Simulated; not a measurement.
**1T-PbSTe monolayer in a perpendicular field**

What dipole does a perpendicular field induce in the 1T-PbSTe monolayer? A positive field points along +c.

Method: plane-wave DFT, PBE-D3(BJ), built-in PAW, in the first sound run; inputs show where later runs differ.

**1. Set-up**

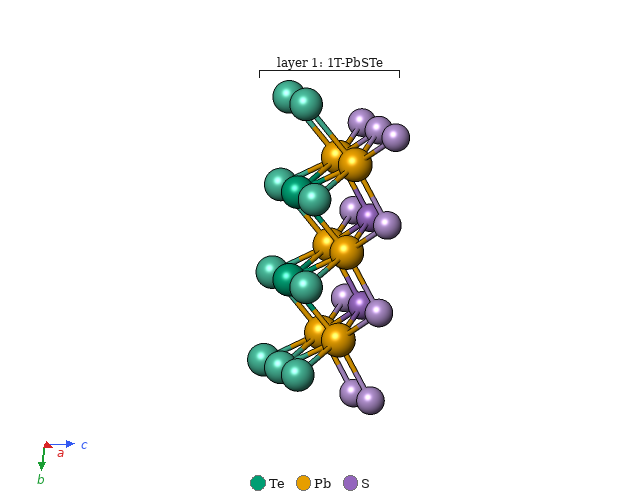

The starting structure, seen from the side, with the c axis across the page (tellurium teal, lead orange, sulfur purple). 1×2×1 cells are drawn. Some periodic images of atoms are drawn too.

The cell holds 3 atoms: 1 Te, 1 Pb and 1 S. Cell: a = 3.646 Å, b = 3.646 Å, c = 36.633 Å, α = 90.0°, β = 90.0°, γ = 120.0°. Vacuum lies along c.

**2. Relaxing the slab**

The starting cell is a guess, so the in-plane lattice and the atoms are relaxed first, with the slab cut off from its images along the normal.

Contents of input.yaml:

```yaml
crystal:
  lattice:
    - [3.645692, 0.0, 0.0]
    - [-1.822846, 3.1572618864, 0.0]
    - [0.0, 0.0, 36.6327315422]
  atoms:
    - { symbol: Te, position: [0.6666666667, 0.3333333333, 0.461336059] }
    - { symbol: Pb, position: [0.0, 0.0, 0.5081060458] }
    - { symbol: S, position: [0.3333333333, 0.6666666667, 0.538663941] }
  periodic: [true, true, false]
kpoints:
  mp_grid: { grid: [12, 12, 1] }
hamiltonian:
  xc: pbe
  dispersion: d3bj
scf:
  occupations: { method: fermi_dirac, width: 0.05 }
  convergence: { dr2_threshold: 1.0e-09 }
relax:
  f_tol: 0.004
  max_steps: 90
  cell: {}
output:
  write_potential: true
  write_density: true
  volumetric_format: npy
```

Launch:

```
$ dft run input.yaml --threads 2 --pin off --max-ram 3072MiB --backend cpu --events-out ev --progress --plain --runs-dir out
```

Numbers of over 12 decimals in the logs are rounded to 6 here.

The log of the run:

```text
Warning: relax.cell: scf.convergence.dr2_threshold = 1e-9 eV is looser than the 1.82172591607e-10 eV advised for a relaxation that steers and ends on the stress (1e-10 eV for each atom of the cell: 3, times the square of relax.cell.stress_2d_tol = 0.05 N/m over 12.8 Å (the atoms' height at the walk's start and 5 Å past either face), 3.896e-2 GPa, over a crystal's default 0.05). What an SCF threshold leaves in a stress goes as its square root, and in the free energy as the threshold itself, and one threshold admits the most on a small cell: [figures from the program's tests cut] Set scf.convergence.dr2_threshold to 1.82172591607e-10 eV or tighter. [rest of the remark cut]
Engine: dft, x86_64-unknown-linux-gnu
Pseudopotentials: kind: paw
Pseudopotential: Te, paw, valence charge 16, recommended cutoff 420 eV (normal), Te.paw
Pseudopotential: Pb, paw, valence charge 14, recommended cutoff 420 eV (normal), Pb.paw
Pseudopotential: S, paw, valence charge 6, recommended cutoff 420 eV (normal), S.paw
Functional definition: PBE
  parameter kappa = 0.804
  parameter beta = 0.066725
  exchange = pbe_x(kappa = kappa, mu = beta*pi^2/3)
  correlation = pbe_c(beta = beta)
Crystal: 3 atoms, lattice volume = 421.658 Å³
Basis set: ecut = 420 eV, 8103 PW (Γ), exchange–correlation on 50×50×500 points (8 copies of the dense FFT grid, shifted against one another)
Bands: 22, of which v1, the nominal top of the filled ones, is band 18 counted from 1 (17 counted from 0)
Symmetry: 6 space group operations
Space group: P3m1 (ITA 156), of the structure as read, at distance tolerance 7.5e-5 Å
k-points: 19 of 144 (time reversal used)
Non-local potential: Te, projectors of the file, l = 0: 2, l = 1: 2, l = 2: 2, l = 3: 2
Non-local potential: Pb, projectors of the file, l = 0: 2, l = 1: 2, l = 2: 2, l = 3: 2
Non-local potential: S, projectors of the file, l = 0: 2, l = 1: 2, l = 2: 2
PAW form: soft (Blöchl's): semilocal exchange-correlation on the pseudo side does not see the compensation charge
PAW one-centre angular grid: Te, 590 points (default); XC on 64 Gauss nodes
PAW one-centre angular grid: Pb, 590 points (default); XC on 64 Gauss nodes
PAW one-centre angular grid: S, 110 points (default); XC on 64 Gauss nodes
Initial density: superposition of atomic densities (neutral atoms: chi_scale 0, normalization atom), corrected by the library's trained network
Initial wavefunctions: pseudopotential atomic-orbital guess
Functional: x = pbe(κ = 0.804, μ = 0.219515), c = pbe(β = 0.066725)
SCF iter   1: F=—  HF=-19786.151582 eV  |F-HF|=—  |Δ(HF+E_count)|=         —  Δρ=1.14e-3  dr2=6.26e-3  ethr=1.77e-3  ⟨swp⟩=21.6  Hψ=4703  notcnv=0
preconditioner: auto → LDOS  [metal: Δε(μ)=0.061 eV  Ē_g=14.488 eV  σ=0.050 eV  W_gap=0.28  n_scr=20 (ndim 8)  ℏωp=9.2 eV  f_vac=0.808  D(μ)=1.51/eV (n_scr^D=8)  β→1.0]
SCF iter   2: F=—  HF=-19786.154602 eV  |F-HF|=—  |Δ(HF+E_count)|=   3.02e-3  Δρ=5.72e-4  dr2=2.69e-3  ethr=1.74e-5  ⟨swp⟩=4.9  Hψ=1464  notcnv=0
SCF iter   3: F=—  HF=-19786.154152 eV  |F-HF|=—  |Δ(HF+E_count)|=   4.50e-4  Δρ=1.96e-4  dr2=2.74e-4  ethr=7.48e-6  ⟨swp⟩=2.7  Hψ=852  notcnv=0
SCF iter   4: F=—  HF=-19786.154125 eV  |F-HF|=—  |Δ(HF+E_count)|=   2.70e-5  Δρ=3.34e-5  dr2=4.81e-6  ethr=7.61e-7  ⟨swp⟩=2.9  Hψ=885  notcnv=0
SCF iter   5: F=—  HF=-19786.154119 eV  |F-HF|=—  |Δ(HF+E_count)|=   6.31e-6  Δρ=1.22e-5  dr2=1.01e-6  ethr=1.34e-8  ⟨swp⟩=4.1  Hψ=1024  notcnv=0
SCF iter   6: F=—  HF=-19786.154103 eV  |F-HF|=—  |Δ(HF+E_count)|=   1.58e-5  Δρ=4.44e-6  dr2=1.53e-7  ethr=2.80e-9  ⟨swp⟩=3.0  Hψ=913  notcnv=0
SCF iter   7: F=—  HF=-19786.154103 eV  |F-HF|=—  |Δ(HF+E_count)|=   8.32e-8  Δρ=1.45e-6  dr2=4.47e-8  ethr=4.25e-10  ⟨swp⟩=2.7  Hψ=808  notcnv=0
SCF iter   8: F=—  HF=-19786.154103 eV  |F-HF|=—  |Δ(HF+E_count)|=   8.65e-9  Δρ=3.97e-7  dr2=2.61e-9  ethr=1.24e-10  ⟨swp⟩=3.4  Hψ=779  notcnv=0
SCF iter   9: F=-19786.154103 eV  HF=-19786.154103 eV  |F-HF|=1.71e-9  |Δ(HF+E_count)|=   5.97e-9  Δρ=1.67e-7  dr2=1.56e-10  ethr=2.78e-12  ⟨swp⟩=13.1  Hψ=3585  notcnv=0
SCF 1 converged in 9 iterations: F = -19786.154103 eV  dr2 = 1.56e-10
  greatest PAW one-centre occupation: 0.998 electrons in one spin orbital (limit 2), on the Te atom at site 0 (counted from 0), in its partial waves of l = 2
relax step   1: F+E_penalty+E_count = -19786.15410304 eV  Δ(F+E_penalty+E_count) = +0.000e0 eV  max|allowed force component| = 6.030e0 eV/Å  Δτ_max = 0.0000 Å  P = +22.196 N/m  Ω = 421.658 Å³  fix = [c, alpha, beta]  reactions: c +0.000 N/m  (9 SCF iters, accepted)
Crystal: 3 atoms, lattice volume = 429.642 Å³
Basis set: ecut = 420 eV, 8427 PW (Γ), exchange–correlation on 50×50×500 points (8 copies of the dense FFT grid, shifted against one another)
Initial density: handed on by an earlier stage of this run
Initial wavefunctions: those handed on with the density
iter 1 solved again at ethr=4.02e-4 eV; its pass at ethr=3.10e-3 eV (dr2=1.45e-1 eV) is discarded
SCF iter   1: F=—  HF=-19787.957056 eV  |F-HF|=—  |Δ(HF+E_count)|=         —  Δρ=3.94e-3  dr2=1.45e-1  ethr=4.02e-4  ⟨swp⟩=2.2  Hψ=3978  notcnv=0
preconditioner: auto → LDOS  [metal: Δε(μ)=0.032 eV  Ē_g=13.878 eV  σ=0.050 eV  W_gap=0.16  n_scr=20 (ndim 8)  ℏωp=9.1 eV  f_vac=0.798  D(μ)=1.58/eV (n_scr^D=8)  β→1.0]
SCF iter   2: F=—  HF=-19787.942178 eV  |F-HF|=—  |Δ(HF+E_count)|=   1.49e-2  Δρ=1.78e-3  dr2=2.46e-2  ethr=4.02e-4  ⟨swp⟩=4.3  Hψ=1011  notcnv=0
SCF iter   3: F=—  HF=-19787.936763 eV  |F-HF|=—  |Δ(HF+E_count)|=   5.42e-3  Δρ=6.65e-4  dr2=6.45e-3  ethr=6.84e-5  ⟨swp⟩=3.3  Hψ=885  notcnv=0
SCF iter   4: F=—  HF=-19787.935725 eV  |F-HF|=—  |Δ(HF+E_count)|=   1.04e-3  Δρ=1.91e-4  dr2=6.56e-4  ethr=1.79e-5  ⟨swp⟩=2.8  Hψ=713  notcnv=0
SCF iter   5: F=—  HF=-19787.935657 eV  |F-HF|=—  |Δ(HF+E_count)|=   6.77e-5  Δρ=4.66e-5  dr2=2.56e-5  ethr=1.82e-6  ⟨swp⟩=2.9  Hψ=812  notcnv=0
SCF iter   6: F=—  HF=-19787.935672 eV  |F-HF|=—  |Δ(HF+E_count)|=   1.52e-5  Δρ=1.54e-5  dr2=1.18e-6  ethr=7.10e-8  ⟨swp⟩=3.5  Hψ=941  notcnv=0
SCF iter   7: F=—  HF=-19787.935659 eV  |F-HF|=—  |Δ(HF+E_count)|=   1.29e-5  Δρ=4.26e-6  dr2=1.06e-7  ethr=3.27e-9  ⟨swp⟩=3.1  Hψ=915  notcnv=0
SCF iter   8: F=—  HF=-19787.935660 eV  |F-HF|=—  |Δ(HF+E_count)|=   1.67e-7  Δρ=1.26e-6  dr2=6.71e-9  ethr=2.93e-10  ⟨swp⟩=3.6  Hψ=989  notcnv=0
SCF iter   9: F=-19787.935660 eV  HF=-19787.935660 eV  |F-HF|=2.66e-9  |Δ(HF+E_count)|=   4.68e-8  Δρ=3.71e-7  dr2=6.11e-10  ethr=2.78e-12  ⟨swp⟩=13.5  Hψ=3776  notcnv=0
SCF 2 converged in 9 iterations: F = -19787.935660 eV  dr2 = 6.11e-10
[...]
SCF 3 converged in 10 iterations: F = -19788.734413 eV  dr2 = 7.60e-10
relax step   3: F+E_penalty+E_count = -19788.73441276 eV  Δ(F+E_penalty+E_count) = -7.988e-1 eV  max|allowed force component| = 1.023e0 eV/Å  Δτ_max = 0.1662 Å  P = +4.268 N/m  Ω = 446.830 Å³  energy of the carried Pulay correction = -6.744e-4 eV  fix = [c, alpha, beta]  reactions: c +0.000 N/m  (10 SCF iters, accepted)
[...]
relax step   4: F+E_penalty+E_count = -19788.90041654 eV  Δ(F+E_penalty+E_count) = -1.660e-1 eV  max|allowed force component| = 5.363e-1 eV/Å  Δτ_max = 0.0766 Å  P = +1.198 N/m  Ω = 463.177 Å³  energy of the carried Pulay correction = -1.092e-3 eV  fix = [c, alpha, beta]  reactions: c +0.000 N/m  (10 SCF iters, accepted)
[...]
relax step   5: F+E_penalty+E_count = -19788.97490589 eV  Δ(F+E_penalty+E_count) = -7.449e-2 eV  max|allowed force component| = 2.282e-2 eV/Å  Δτ_max = 0.2000 Å  P = -0.859 N/m  Ω = 466.961 Å³  energy of the carried Pulay correction = -1.186e-3 eV  fix = [c, alpha, beta]  reactions: c -0.000 N/m  (10 SCF iters, accepted)
[...]
relax step   6: F+E_penalty+E_count = -19788.98306597 eV  Δ(F+E_penalty+E_count) = -8.160e-3 eV  max|allowed force component| = 5.975e-2 eV/Å  Δτ_max = 0.0167 Å  P = -0.475 N/m  Ω = 459.246 Å³  energy of the carried Pulay correction = -9.929e-4 eV  fix = [c, alpha, beta]  reactions: c -0.000 N/m  (8 SCF iters, accepted)
[...]
relax step   7: F+E_penalty+E_count = -19788.98649371 eV  Δ(F+E_penalty+E_count) = -3.428e-3 eV  max|allowed force component| = 2.521e-2 eV/Å  Δτ_max = 0.0246 Å  P = +0.027 N/m  Ω = 450.718 Å³  energy of the carried Pulay correction = -7.751e-4 eV  fix = [c, alpha, beta]  reactions: c +0.000 N/m  (8 SCF iters, accepted)
[...]
relax step   8: F+E_penalty+E_count = -19788.98654192 eV  Δ(F+E_penalty+E_count) = -4.821e-5 eV  max|allowed force component| = 2.342e-3 eV/Å  Δτ_max = 0.0024 Å  P = +0.005 N/m  Ω = 451.053 Å³  energy of the carried Pulay correction = -7.838e-4 eV  fix = [c, alpha, beta]  reactions: c +0.000 N/m  (6 SCF iters, accepted)
Basis set: ecut = 420 eV, 8835 PW (Γ), exchange–correlation on 54×54×500 points (8 copies of the dense FFT grid, shifted against one another)
Initial wavefunctions: pseudopotential atomic-orbital guess (no wavefunctions were taken with the density)
iter 1 solved again at ethr=1.47e-6 eV; its pass at ethr=3.10e-3 eV (dr2=5.30e-4 eV) is discarded
SCF iter   1: F=—  HF=-19788.984908 eV  |F-HF|=—  |Δ(HF+E_count)|=         —  Δρ=1.06e-4  dr2=1.95e-6  ethr=1.47e-6  ⟨swp⟩=5.4  Hψ=4935  notcnv=0
eigensolver tolerance schedule: the retry pair's looser diagonalisation over-reported the residual by 271.43 of it (diagonalisation noise at 0.15 of the residual, at the tolerance the schedule requests for it); recorded, not acted on — ethr = c·dr2/N_el stays at c = 1.0e-1
preconditioner: auto → LDOS  [metal: Δε(μ)=0.103 eV  Ē_g=12.572 eV  σ=0.050 eV  W_gap=0.44  n_scr=20 (ndim 8)  ℏωp=8.9 eV  f_vac=0.777  D(μ)=2.67/eV (n_scr^D=12)  β→1.0]
SCF iter   2: F=—  HF=-19788.987182 eV  |F-HF|=—  |Δ(HF+E_count)|=   2.27e-3  Δρ=9.95e-6  dr2=4.66e-7  ethr=5.41e-9  ⟨swp⟩=4.2  Hψ=1211  notcnv=0
SCF iter   3: F=—  HF=-19788.987175 eV  |F-HF|=—  |Δ(HF+E_count)|=   7.54e-6  Δρ=3.78e-6  dr2=3.52e-8  ethr=1.29e-9  ⟨swp⟩=2.3  Hψ=767  notcnv=0
SCF iter   4: F=—  HF=-19788.987181 eV  |F-HF|=—  |Δ(HF+E_count)|=   6.69e-6  Δρ=8.25e-7  dr2=3.58e-9  ethr=9.78e-11  ⟨swp⟩=3.9  Hψ=1145  notcnv=0
SCF iter   5: F=-19788.987182 eV  HF=-19788.987182 eV  |F-HF|=1.46e-8  |Δ(HF+E_count)|=   4.88e-7  Δρ=3.14e-7  dr2=6.10e-10  ethr=2.78e-12  ⟨swp⟩=17.5  Hψ=3981  notcnv=0
SCF 9 converged in 5 iterations: F = -19788.987182 eV  dr2 = 6.10e-10
relax step   9: F+E_penalty+E_count = -19788.98718178 eV  Δ(F+E_penalty+E_count) = -6.399e-4 eV  max|allowed force component| = 2.357e-3 eV/Å  Δτ_max = 0.0000 Å  P = +0.001 N/m  Ω = 451.053 Å³  fix = [c, alpha, beta]  reactions: c +0.000 N/m  stress off target by 1.39e-3 N/m on what of the cell is left free  SCF on the basis re-selected at this cell (its energy is not comparable with the rows above)  (5 SCF iters)
basis re-selected at this cell: Δ(F+E_penalty+E_count) = -6.399e-4 eV, ΔP = -0.004 N/m vs the last step (what re-selecting the basis moved, of the pressure what is left beyond the Pulay correction that the steps carried, after the strain that the cell walked since its last selection, with what the two solves' SCF thresholds leave and, on support functions, any second-order correction that the steps lacked; it is no measure of the basis error at this ecutwfc). The dense FFT grid was sized anew with the basis: this SCF ran on 27×27×250 points, the steps before it on 25×25×250, so part of this shift can come from that change (see relax.cell in the input reference). [rest of the remark cut]
WARN: The input density's exchange-correlation potential varies sharply where the density is thin. Do not read a vacuum level from v_tot or v_xc, or from such a field of the output density. On a cell that repeats whose density bears no net charge and no dipole along the vacuum's axis use v_es (v_loc + v_h of the components); under efield.dipole_correction with no amplitude use v_es + v_field, which holds any external [...]
SCF converged after 5 iterations
Free energy (F): -19788.987182 eV
Harris-Foulkes:  -19788.987182 eV  (|F-HF|=1.46e-8)
Internal energy: -19788.964793 eV  (E = F + TS)
E sigma→0 (E₀):  -19788.975987 eV
Entropy (-TS):   -0.022389 eV (-7.463 meV/atom)
Fermi energy:    -5.582254 eV
--- Per-component energies (eV) ---
  E_band       = -811.087934
  E_kinetic    = 574.147369
  E_local      = -71612.778861  (includes V_loc(G=0)·N_el)
  E_nonlocal   = 69.130606
  E_hartree    = 35600.616587
  E_xc         = -440.036617
  E_vxc        = -321.171067  (∫ρ·V_xc dr)
  E_paw        = -15669.502055  (= ΣΔE_a)
  E_vpaw       = -721.649473  (= ΣTr[D̂ρ^β])
  E_aug_tail   = -0.000136  (compensation charges beyond the density's cutoff)
  E_ewald      = 31690.254202
  E_disp       = -0.795887  (pairwise vdW)
  E_smearing   = -0.022389  (= −TS)
  E_closure    = -0.000000  (closes the sum)
  Σ components = -19788.987182   (vs F -19788.987182, Δ=0.00e0)
--- Forces (eV/Å), atoms counted from 1 ---
  atom   1  Te     0.00000000    -0.00000000    -0.00235408
  atom   2  Pb     0.00000000     0.00000000     0.00226196
  atom   3  S      0.00000000    -0.00000000     0.00010184
  max |Σ_I F_I| component: 9.71e-6 eV/Å
--- 2D stress c σ (N/m, compression-positive) ---
        0.001386       0.000000      -0.000000
        0.000000       0.001386      -0.000000
       -0.000000      -0.000000       0.000000
  P = ½ c Tr σ = 0.0014 N/m
--- Band table (eV; the first three rows and the last of 19) ---
  k-point 0: bands = [... 14 lower, -6.4447, -6.4447, -5.4631, -4.2456, -4.2456, -2.1490, -0.6380, -0.5368]
  k-point 1: bands = [... 14 lower, -6.8940, -6.5265, -5.3439, -4.7030, -4.3621, -1.8688, -1.0587, -0.4892]
  k-point 2: bands = [... 14 lower, -7.4900, -6.7401, -6.0768, -4.9493, -4.6443, -2.0106, -1.1409, -0.3955]
  k-point 18: bands = [... 14 lower, -8.7466, -8.6721, -7.5070, -6.5843, -6.1449, -2.4044, -2.1711, -0.5837]
  the weakly bound empty levels are not read free of the cell's end (no_gap_told)
--- Relaxed structure (8 steps of the walk, 8 accepted, 1 SCFs on fresh bases) ---
  F+E_penalty+E_count = -19788.98718178 eV   max|allowed force component| = 2.357e-3 eV/Å   (the final SCF, on the basis selected at the relaxed cell)
  cell:  # Å, volume = 451.0534 Å³
    - [3.770631, 0, 0]
    - [-1.885315, 3.265462, 0]
    - [0, 0, 36.6327315422]
  atoms:
    - { symbol: Te, position: [0.666667, 0.333333, 0.443119] }
    - { symbol: Pb, position: [7.006855203782272e-19, 1.4013710407564546e-18, 0.511370] }
    - { symbol: S, position: [0.333333, 0.666667, 0.553618] }
```

It took 34 s on 2 threads of AMD EPYC 9R45, shared host; peak memory 0.76 GiB; 66 s of CPU time.

Step by step:

| step | energy less that of the first step (eV) | largest force component (eV/Å) | volume (Å³) |
| --- | --- | --- | --- |
| 1 | 0.0000 | 6.0297 | 421.66 |
| 2 | -1.7816 | 3.1942 | 429.64 |
| 3 | -2.5803 | 1.0229 | 446.83 |
| 4 | -2.7463 | 0.5363 | 463.18 |
| 5 | -2.8208 | 0.0228 | 466.96 |
| 6 | -2.8290 | 0.0597 | 459.25 |
| 7 | -2.8324 | 0.0252 | 450.72 |
| 8 | -2.8324 | 0.0023 | 451.05 |
| 9* | -2.8331 | 0.0024 | 451.05 |

Relaxation steps marked * repeat the geometry before them on a plane-wave basis chosen anew for their cell, so energy and pressure can jump there.

Forces are held to the 6 operations that the run works with; a distortion that breaks them can't arise in this run.

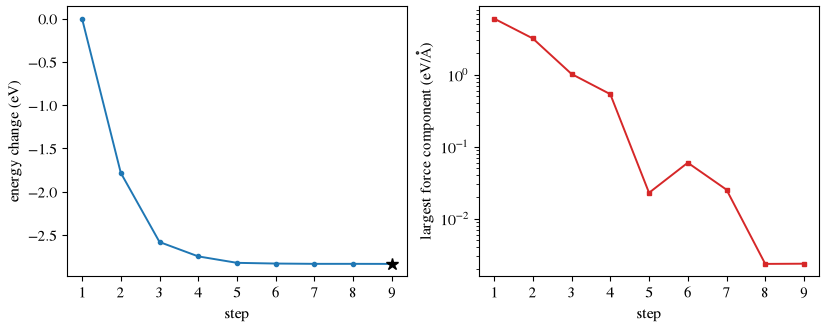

Energy and largest force along the relaxation. Stars mark steps on a basis chosen anew.

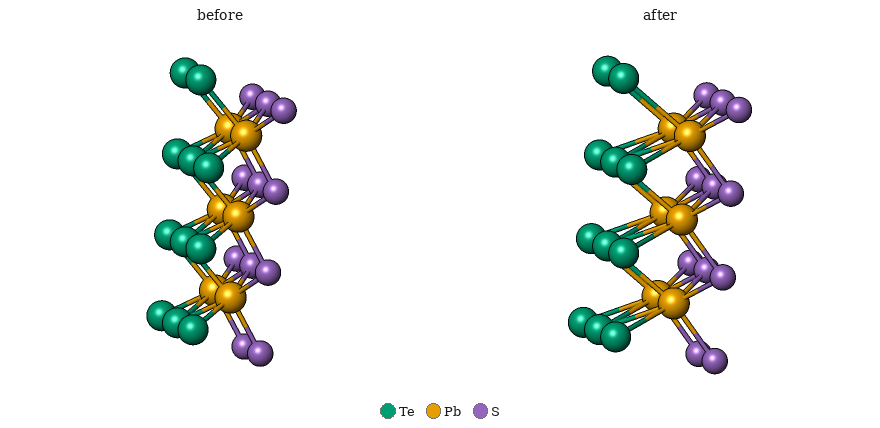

The structure before and after the relaxation, drawn at the same scale.

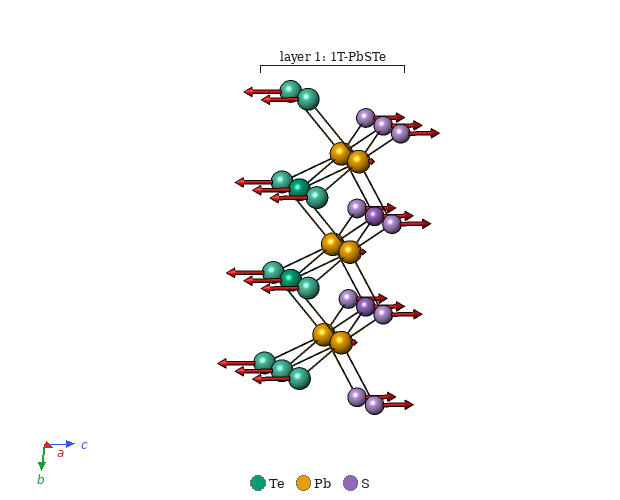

Displacements in the relaxation, exaggerated, measured against the changing cell; the longest in the cell stands for 0.67 Å. 1×2×1 cells are drawn. Some periodic images of atoms are drawn too.

| cell as run | before | after | change |
| --- | --- | --- | --- |
| a (Å) | 3.646 | 3.771 | +3.4 % |
| b (Å) | 3.646 | 3.771 | +3.4 % |

The atoms that moved most (Å, along periodic axes as changes of fractional coordinates times the final cell, across vacuum about the mean position):

| atom | dx | dy | dz | length |
| --- | --- | --- | --- | --- |
| Te1 | 0.000 | 0.000 | -0.667 | 0.667 |
| S3 | 0.000 | 0.000 | 0.548 | 0.548 |
| Pb2 | 0.000 | 0.000 | 0.120 | 0.120 |

Final coordinates:

```xyz
3
Lattice="3.7706 0.0000 0.0000 -1.8853 3.2655 0.0000 0.0000 0.0000 36.6327" Properties=species:S:1:pos:R:3
Te    1.8853    1.0885   16.2326
Pb    0.0000    0.0000   18.7329
S     0.0000    2.1770   20.2805
```

This step gave:

```yaml
energy_at_zero_smearing: -19788.9760 eV
```

The lattice constant a goes from 3.646 to 3.771 Å.

(Continued in part 2 of 3.)

[Logs are printed without paths, hosts, clocks, repeated set-up lines and the standing remarks that a program may print on its own settings, such as how far it seeks lower states.]

[Hosts, paths, dates, database ids (printed as entryN), source tags and the programs' standing remarks are cut or masked in the printed files.]

[Maps of the electrostatic potential energy from the program leave out the sawtooth potential of an applied field or a dipole correction, so their vacuum need not be flat; planar profiles and work functions include it.]
